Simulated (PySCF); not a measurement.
# C3H4Cl2 (2,3-dichloro-1-propene): PBE0/def2-SVP

What is the vertical ionisation energy of C3H4Cl2 (2,3-dichloro-1-propene) at PBE0/def2-SVP? The job is set up through a Python script.

The calculation is run with PySCF 2.14.0.

### 1 The molecule

The species is C3H4Cl2 (9 atoms), meant as a singlet with charge 0. SMILES: `C=C(Cl)CCl`. The shape is that of a GFN2-xTB optimisation. This is one conformer, not always the lowest.

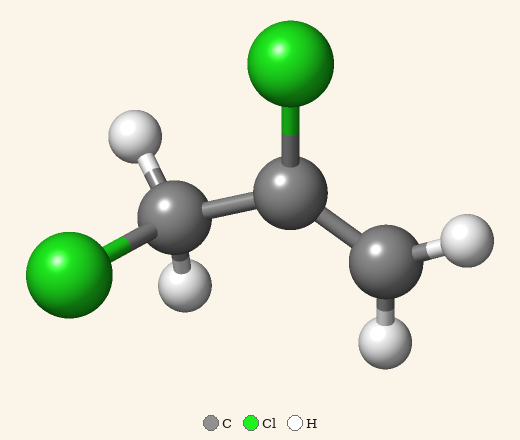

Viewed from a chosen angle; carbon grey, chlorine green, hydrogen white.

### 2 A single-point energy at PBE0/def2-SVP

job.py reads:

```python
from pyscf import gto, dft

mol = gto.Mole()
mol.atom = [
    ('C', (-0.373040, 0.891640, 1.054050)),
    ('C', (0.399730, 0.183530, 0.247650)),
    ('Cl', (2.110780, 0.442940, 0.200590)),
    ('C', (-0.086170, -0.852170, -0.706850)),
    ('Cl', (-0.110640, -0.171660, -2.369550)),
    ('H', (0.026520, 1.641390, 1.712370)),
    ('H', (-1.436910, 0.734940, 1.072110)),
    ('H', (-1.106230, -1.153910, -0.473800)),
    ('H', (0.575960, -1.716720, -0.736580)),
]
mol.verbose = 3
mol.basis = 'def2-svp'
mol.spin = 0
mol.max_memory = 1860
mol.build()

mf = dft.RKS(mol)
mf.xc = 'pbe0'
mf.grids.level = 7
mf.conv_tol = 1e-10
mf.kernel()
if not mf.converged:
    mf = mf.newton().run(mf.mo_coeff, mf.mo_occ)

e_final = mf.e_tot
print('E = %.10f Eh' % e_final)
```

On the command line:

```console
$ OMP_NUM_THREADS=1 python job.py
```

The log of the run:

```text
converged SCF energy = -1036.27974194129
E = -1036.2797419413 Eh
```

Wall time 49 s (1 thread of Arm Neoverse V1, shared host); peak memory 0.54 GiB.

### 3 The doublet cation at the same level

geometry.xyz reads:

```xyz
9
C3H4Cl2
C     -0.373040     0.891640     1.054050
C      0.399730     0.183530     0.247650
Cl     2.110780     0.442940     0.200590
C     -0.086170    -0.852170    -0.706850
Cl    -0.110640    -0.171660    -2.369550
H      0.026520     1.641390     1.712370
H     -1.436910     0.734940     1.072110
H     -1.106230    -1.153910    -0.473800
H      0.575960    -1.716720    -0.736580
```

input.py reads:

```python
from pyscf import gto, dft

mol = gto.M(
    atom='geometry.xyz',
    max_memory=1860,
    basis='def2-svp',
    spin=1,
    charge=1,
    verbose=3,
)

mf = dft.UKS(mol)
mf.xc = 'pbe0'
mf.conv_tol = 1e-10
mf.grids.level = 7
mf.kernel()
if not mf.converged:
    mf = mf.newton().run(mf.mo_coeff, mf.mo_occ)

energy = mf.e_tot
print('E(%s) = %.9f' % ('PBE0', energy))
```

On the command line:

```console
$ OMP_NUM_THREADS=1 python input.py
```

The log of the run:

```text
WARN: HOMO -0.298617767797846 >= LUMO -0.298617767797847

converged SCF energy = -1035.92074873291  <S^2> = 0.75811973  2S+1 = 2.0081033
E(PBE0) = -1035.920748733
```

It took 2.4 min on 1 thread of Arm Neoverse V1, shared host; peak memory 0.55 GiB.

### 4 What came out

Level: PBE0/def2-SVP.

| quantity | value |
| --- | --- |
| singlet C3H4Cl2: total energy | -1036.27974 Eh |
| singlet C3H4Cl2: dipole moment | 2.20 D |
| singlet C3H4Cl2: HOMO energy | -7.58 eV |
| singlet C3H4Cl2: LUMO energy | -0.64 eV |
| singlet C3H4Cl2: HOMO–LUMO gap | 6.94 eV |
| doublet cation: total energy | -1035.92075 Eh |
| doublet cation: HOMO energy (highest over α and β) | -13.64 eV |
| doublet cation: LUMO energy (lowest over α and β) | -11.92 eV |
| doublet cation: ⟨S²⟩ | 0.758 |
| vertical ionisation energy (to the doublet cation) | 9.769 eV |

In words: The vertical ionisation energy comes to 9.77 eV (225 kcal/mol). −ε(HOMO) before ionisation, 7.58 eV, is 2.19 eV below this ionisation energy. Mulliken charges (singlet C3H4Cl2) run from -0.16 on Cl5 to +0.10 on H9.
